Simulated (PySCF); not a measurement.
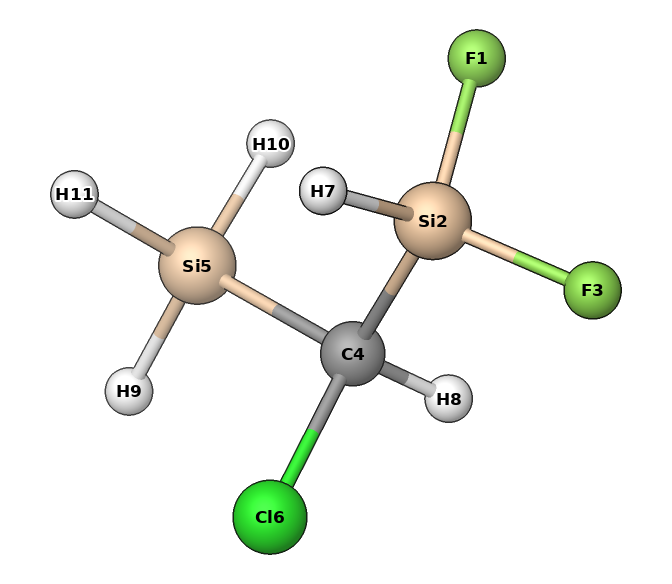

The computed structure is the end point of a PBE0-D3(BJ)/def2-SVP optimisation. No frequency run is at hand to confirm it as a minimum. Properties computed with delta-SCF UKS PBE, pcX-2 on the ionised atom, pcseg-1 elsewhere, spin-free X2C (PySCF 2.14.0).

Give the core-electron binding energies (to vacuum; p and d levels without spin–orbit splitting) of F1 1s, Si2 1s, Si2 2p, F3 1s, C4 1s, Si5 1s, Si5 2p, Cl6 1s, Cl6 2p.

```
atom  level  binding energy (eV)
  F1     1s                691.7
 Si2     1s               1845.8
 Si2     2p                108.6
  F3     1s                691.7
  C4     1s                291.0
 Si5     1s               1843.8
 Si5     2p                106.9
 Cl6     1s               2824.6
 Cl6     2p                205.9
```

Time and hardware: the PySCF run behind this (11 atoms in its input) took 33 s on one thread of AMD EPYC 7R43, with a peak memory of 0.57 GiB. The host was shared, so the time is rough.
